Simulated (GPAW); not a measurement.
Consider zinc-blende (ZnS)1-x(ZnSe)x, x = 0.5.

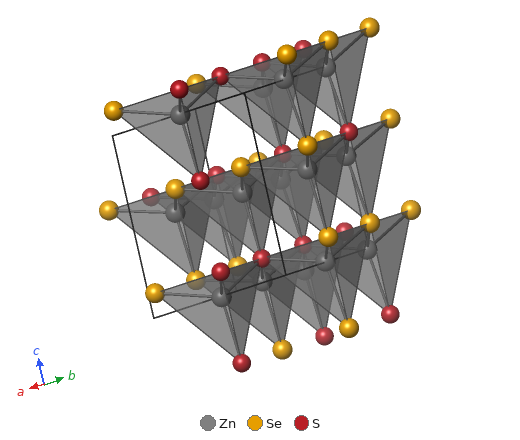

The structure (zinc grey, selenium orange, sulfur red). Some periodic images of atoms are drawn too.

```cif
data_structure
_symmetry_space_group_name_H-M 'P 1'
_symmetry_Int_Tables_number 1
_cell_length_a 7.8333
_cell_length_b 7.8333
_cell_length_c 7.8333
_cell_angle_alpha 60.000
_cell_angle_beta 60.000
_cell_angle_gamma 60.000
_cell_volume 339.88
loop_
_atom_site_label
_atom_site_type_symbol
_atom_site_fract_x
_atom_site_fract_y
_atom_site_fract_z
_atom_site_occupancy
Zn1 Zn 0.00742 0.99209 0.99470 1
Se2 Se 0.12313 0.12671 0.12601 1
Zn3 Zn 0.00814 0.99472 0.50786 1
S4 S 0.12602 0.12582 0.62630 1
Zn5 Zn 0.99819 0.51086 0.99473 1
S6 S 0.12477 0.62418 0.12584 1
Zn7 Zn 0.01030 0.49690 0.49681 1
S8 S 0.12458 0.62630 0.62440 1
Zn9 Zn 0.50220 0.98870 0.00411 1
Se10 Se 0.62568 0.12492 0.12429 1
Zn11 Zn 0.49170 0.00200 0.50371 1
Se12 Se 0.62629 0.12600 0.62466 1
Zn13 Zn 0.49262 0.50682 0.00788 1
S14 S 0.62661 0.62351 0.12511 1
Zn15 Zn 0.49225 0.50797 0.49325 1
Se16 Se 0.62643 0.62278 0.62600 1
```

Absorber: atom 1, with 2 S at 2.35 Å and 2 Se at 2.44 Å (distorted tetrahedral). Method: GPAW, PBE, excited-electron core hole (neutral cell), 16-atom cell with 7.8 Å between holes, 4×4×4 k points, dipole transitions, Gaussian full width 1.67 eV up to 4 eV, rising linearly to 3.5 eV at 25 eV.

Predict the near-edge structure at the Zn K edge.

Main maxima up to 27 eV above the zero (height): 5.0 eV (2.03), 8.8 eV (1.01) and 12.4 eV (1.09). A K edge sees empty p states on the absorber. The total-energy difference is 9692.66 eV. One term is added: -30.96 eV, since the hole is spin-paired here and a spin-polarised one costs that much less in the free atom (computed apart). The photon energy is then 9661.70 eV. The tabulated edge of the element is 9659 eV. The functional leaves an error of a few eV in such absolute values.

The Zn K spectrum (energy from the bottom of the conduction band, which holds the excited electron; intensity scaled to a mean of 1 over the first 20 eV):

```csv
E (eV),intensity
-2.0,0.00
-0.5,0.01
1.0,0.19
2.5,0.92
4.0,1.61
5.5,1.82
7.0,0.89
8.5,1.00
10.0,0.90
11.5,1.02
13.0,1.08
14.5,1.01
16.0,0.93
17.5,0.90
19.0,0.86
20.5,0.77
22.0,0.81
23.5,0.86
25.0,0.86
26.5,0.94
28.0,0.97
```

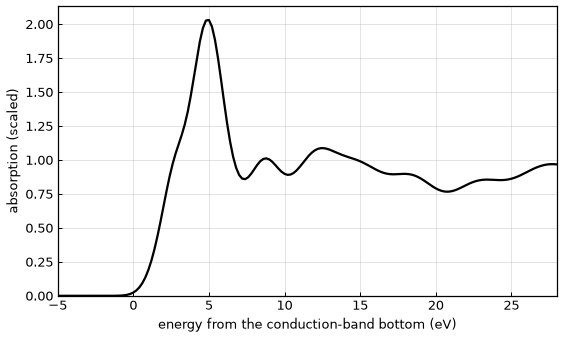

The Zn K edge.

The script folds with a Gaussian, whereas the core hole's own line is a Lorentzian, so the onset is too steep and the first peak too high. Lifetime broadening is put in by hand, and intensities beyond about 20 eV depend on it and on the partial waves.

What the underlying runs cost (GPAW, PBE, Zn2SeS, 16 atoms, k-mesh 3×3×3, cutoff 400 eV), all on 4 MPI ranks of Arm Neoverse V2, shared host:

| run | spectrum's k-mesh | empty bands | core hole | wall time |
| --- | --- | --- | --- | --- |
| SCF | – | – | – | 1.7 min |
| core-level spectrum | 4×4×4 | 174 | XCH | 7 min |

[Banner, clock and machine lines of the logs are left out without a mark of their own.]

[Logs are printed without paths, hosts, clocks, repeated set-up lines and the standing remarks that a program may print on its own settings, such as how far it seeks lower states.]

[Hosts, paths, dates, database ids (printed as entryN), source tags and the programs' standing remarks are cut or masked in the printed files.]

[Lists of maxima count a maximum above −3 eV only where it reaches 4 % of the highest in the window and stands out from its surroundings by 2 % of it (1.5 % where it reaches 55 %); shoulders and weaker maxima are passed over, and of the rest the first, up to two pre-edge ones and the few strongest are named.]
